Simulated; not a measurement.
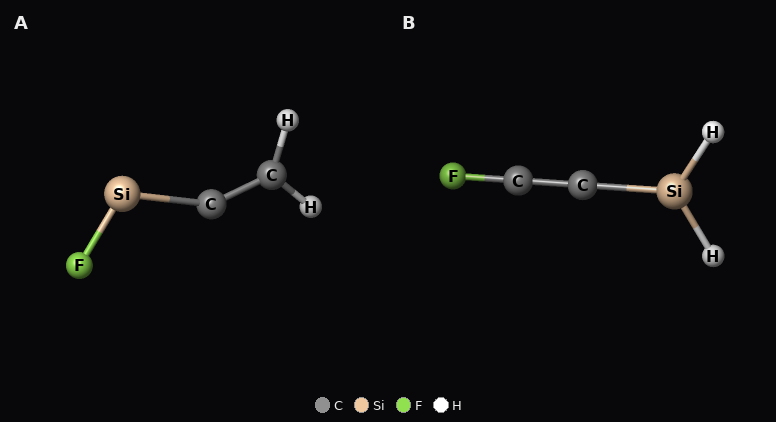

2 stationary structures of one formula. The species has charge +1 and is a spin singlet. Geometries: PBE0-D4/def2-TZVP. Electronic energies: RHF-CCSD(T) (frozen core)/def2-TZVPP, without zero-point energy. No frequency run is at hand to confirm each as a minimum.

Question: Which is lowest in energy, and by how much?

Answer: A is lowest (Cs); B lies 132.1 kJ/mol above it.

Give E(B) − E(A) in kJ/mol at these levels too: RHF-CCSD(T) (frozen core)/def2-TZVPP; B3LYP-D4/def2-TZVPP; r2SCAN-D4/def2-TZVPP; ωB97M-V/def2-TZVPP; PBE0-D4/def2-TZVPP; PBE0-D4/def2-TZVP; PBE-D4/def2-TZVPP.

```csv
level,E(B) − E(A) (kJ/mol)
RHF-CCSD(T) (frozen core)/def2-TZVPP,+132.1
B3LYP-D4/def2-TZVPP,+136.4
r2SCAN-D4/def2-TZVPP,+128.8
ωB97M-V/def2-TZVPP,+136.1
PBE0-D4/def2-TZVPP,+121.6
PBE0-D4/def2-TZVP,+120.4
PBE-D4/def2-TZVPP,+130.4
```

Cost: 14 timed runs behind this (inputs of 6 atoms) took 1.4 to 26 s of wall time each (median 2.8 s), on 2 threads of Arm Neoverse V2. The hosts were shared with other jobs. The program was a development build.
